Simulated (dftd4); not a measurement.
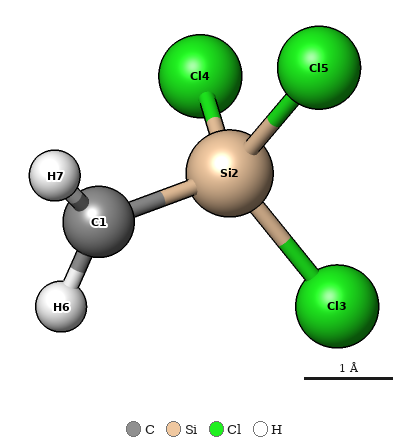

**Figure 1.** The structure as given in the input (ball-and-stick view, seen at a tilt; atoms are numbered from 1 in the order of the input).

# CH₂Cl₃Si (charge −1): dispersion calculation

- system: CH₂Cl₃Si, charge −1
- method: D4 (tpssh) (dftd4 4.2.0)

The atoms were displaced at random from an optimised geometry. The geometry is that of the parent species in another charge or spin state.

Input file (geo.gen):
```
7 C
C Si Cl H
   1  1     -0.241863      0.742007      0.845777
   2  2      0.131558     -0.392148     -0.460222
   3  3      1.316408     -1.945899      0.137126
   4  3     -1.543631     -1.208411     -1.268437
   5  3      1.113139      0.626910     -1.995508
   6  4     -0.314775      0.356827      1.887039
   7  4     -0.386561      1.765835      0.695104
```

Hardware: 1 thread of Intel Xeon @ 2.50GHz (Skylake/Cascade Lake), 96 GiB of memory available, shared host.

Launch command:
```bash
dftd4 geo.gen --func tpssh --charge -1 --property --pair-resolved --json
```

The program's output:
```
dftd4 version 4.2.0

Rational (Becke-Johnson) damping: tpssh-D4-ATM
---------------------
  s6         1.0000
  s8         1.8590
  s9         1.0000
  a1         0.4429
  a2         4.6023
 alp        16.0000
--------------------

Atomic data, radii in Ångström:
------------------------------------------------------
   Z          R(cov)      r4/r2   hardness         EN
------------------------------------------------------
   6 C        1.0000     1.6431     0.4220     2.5500
  14 Si       1.3867     2.5839     0.3054     1.9000
  17 Cl       1.3200     1.9735     0.4312     3.1600
   1 H        0.4267     1.0622     0.4726     2.2000
------------------------------------------------------

Atomic reference systems (in atomic units):
----------------------------------------------------------------------------
   Z        #      CN     q+Z       C6(AA)   #      CN     q+Z       C6(AA)
----------------------------------------------------------------------------
   6 C      1  0.0000  6.0000      49.3833   2  0.9189  5.8288      52.1688
            3  1.9079  5.8579      35.6972   4  2.8312  5.7775      35.8445
            5  3.7487  5.7435      28.6317   6  2.9183  5.8956      32.2504
            7  0.8556  6.2103      25.6194
  14 Si     1  0.0000 14.0000     321.4498   2  0.8915 14.0165     270.4983
            3  1.8234 13.9936     236.2774   4  2.8003 13.9692     228.3542
            5  3.6668 13.9341     158.2713
  17 Cl     1  0.0000 17.0000      92.6806   2  0.8444 16.8495     101.8771
   1 H      1  0.0000  1.0000       7.6362   2  0.8942  1.0000       3.0374
----------------------------------------------------------------------------

Atomic properties (in atomic units):
----------------------------------------------------------------------------
     #    Z              CN          q      C6(AA)        C8(AA)   alpha(0)
----------------------------------------------------------------------------
     1    6 C        2.7350    -0.3567     40.3405     1166.7162    10.3654
     2   14 Si       3.2932     0.1593    171.1016    12238.3236    25.7248
     3   17 Cl       0.8109    -0.3035    106.7049     4452.1097    15.7896
     4   17 Cl       0.8127    -0.3016    106.6432     4449.5336    15.7851
     5   17 Cl       0.8065    -0.3030    106.6831     4451.2001    15.7880
     6    1 H        0.9212     0.0492      2.3310       28.1781     2.3877
     7    1 H        0.9282     0.0562      2.2430       27.1138     2.3419
----------------------------------------------------------------------------

Molecular properties (in atomic units):
----------------------------------------
 molecular C6                2829.3531
 molecular C8              124967.3083
----------------------------------------

Dispersion energy:      -1.3319659545965E-02 Eh

Pairwise representation of dispersion (in kcal/mol):
----------------------------------------------------------------------------------
     #    Z          #    Z        additive  (rel.)   non-add.  (rel.)      total
----------------------------------------------------------------------------------
     1    6 C        2   14 Si    -3.29E-01 ( 100%)   2.04E-06 (   0%)  -3.29E-01
     1    6 C        3   17 Cl    -2.56E-01 ( 100%)   1.18E-04 (   0%)  -2.56E-01
     1    6 C        4   17 Cl    -2.59E-01 ( 100%)   1.18E-04 (   0%)  -2.59E-01
     1    6 C        5   17 Cl    -2.60E-01 ( 100%)   1.17E-04 (   0%)  -2.60E-01
     1    6 C        6    1 H     -7.21E-02 ( 100%)  -1.65E-06 (   0%)  -7.21E-02
     1    6 C        7    1 H     -7.07E-02 ( 100%)  -2.04E-06 (   0%)  -7.07E-02
     2   14 Si       1    6 C     -3.29E-01 ( 100%)   2.04E-06 (   0%)  -3.29E-01
     2   14 Si       3   17 Cl    -4.53E-01 ( 100%)   4.74E-06 (   0%)  -4.53E-01
     2   14 Si       4   17 Cl    -4.53E-01 ( 100%)   9.03E-06 (   0%)  -4.53E-01
     2   14 Si       5   17 Cl    -4.52E-01 ( 100%)   5.91E-06 (   0%)  -4.52E-01
     2   14 Si       6    1 H     -1.03E-01 ( 100%)   3.32E-06 (   0%)  -1.03E-01
     2   14 Si       7    1 H     -1.01E-01 ( 100%)   3.42E-06 (   0%)  -1.01E-01
     3   17 Cl       1    6 C     -2.56E-01 ( 100%)   1.18E-04 (   0%)  -2.56E-01
     3   17 Cl       2   14 Si    -4.53E-01 ( 100%)   4.74E-06 (   0%)  -4.53E-01
     3   17 Cl       4   17 Cl    -3.67E-01 ( 100%)   3.06E-04 (   0%)  -3.67E-01
     3   17 Cl       5   17 Cl    -3.54E-01 ( 100%)   3.03E-04 (   0%)  -3.54E-01
     3   17 Cl       6    1 H     -6.45E-02 ( 100%)   1.49E-04 (   0%)  -6.44E-02
     3   17 Cl       7    1 H     -2.70E-02 ( 101%)   1.60E-04 (  -1%)  -2.68E-02
     4   17 Cl       1    6 C     -2.59E-01 ( 100%)   1.18E-04 (   0%)  -2.59E-01
     4   17 Cl       2   14 Si    -4.53E-01 ( 100%)   9.03E-06 (   0%)  -4.53E-01
     4   17 Cl       3   17 Cl    -3.67E-01 ( 100%)   3.06E-04 (   0%)  -3.67E-01
     4   17 Cl       5   17 Cl    -3.61E-01 ( 100%)   3.08E-04 (   0%)  -3.60E-01
     4   17 Cl       6    1 H     -4.35E-02 ( 100%)   1.68E-04 (   0%)  -4.33E-02
     4   17 Cl       7    1 H     -4.19E-02 ( 100%)   1.66E-04 (   0%)  -4.17E-02
     5   17 Cl       1    6 C     -2.60E-01 ( 100%)   1.17E-04 (   0%)  -2.60E-01
     5   17 Cl       2   14 Si    -4.52E-01 ( 100%)   5.91E-06 (   0%)  -4.52E-01
     5   17 Cl       3   17 Cl    -3.54E-01 ( 100%)   3.03E-04 (   0%)  -3.54E-01
     5   17 Cl       4   17 Cl    -3.61E-01 ( 100%)   3.08E-04 (   0%)  -3.60E-01
     5   17 Cl       6    1 H     -2.67E-02 ( 101%)   1.63E-04 (  -1%)  -2.65E-02
     5   17 Cl       7    1 H     -6.51E-02 ( 100%)   1.47E-04 (   0%)  -6.50E-02
     6    1 H        1    6 C     -7.21E-02 ( 100%)  -1.65E-06 (   0%)  -7.21E-02
     6    1 H        2   14 Si    -1.03E-01 ( 100%)   3.32E-06 (   0%)  -1.03E-01
     6    1 H        3   17 Cl    -6.45E-02 ( 100%)   1.49E-04 (   0%)  -6.44E-02
     6    1 H        4   17 Cl    -4.35E-02 ( 100%)   1.68E-04 (   0%)  -4.33E-02
     6    1 H        5   17 Cl    -2.67E-02 ( 101%)   1.63E-04 (  -1%)  -2.65E-02
     6    1 H        7    1 H     -2.08E-02 ( 100%)   2.11E-05 (   0%)  -2.08E-02
     7    1 H        1    6 C     -7.07E-02 ( 100%)  -2.04E-06 (   0%)  -7.07E-02
     7    1 H        2   14 Si    -1.01E-01 ( 100%)   3.42E-06 (   0%)  -1.01E-01
     7    1 H        3   17 Cl    -2.70E-02 ( 101%)   1.60E-04 (  -1%)  -2.68E-02
     7    1 H        4   17 Cl    -4.19E-02 ( 100%)   1.66E-04 (   0%)  -4.17E-02
     7    1 H        5   17 Cl    -6.51E-02 ( 100%)   1.47E-04 (   0%)  -6.50E-02
     7    1 H        6    1 H     -2.08E-02 ( 100%)   2.11E-05 (   0%)  -2.08E-02
----------------------------------------------------------------------------------
 total dispersion energy          -8.36E+00 ( 100%)   4.54E-03 (   0%)  -8.36E+00
----------------------------------------------------------------------------------

[Info] Dispersion energy written to .EDISP
[Info] JSON dump of results written to 'dftd4.json'
```

Key numbers:

| quantity | value |
| --- | --- |
| outcome | converged |
| dispersion energy | −0.013320 hartree |
| peak memory | 0.071 GiB |

Time and hardware: the dftd4 run behind this (7 atoms in its input) took 0.04 s (wall time) on one thread of Intel Xeon Platinum 8259CL (Skylake/Cascade Lake). The machine was shared with other jobs.
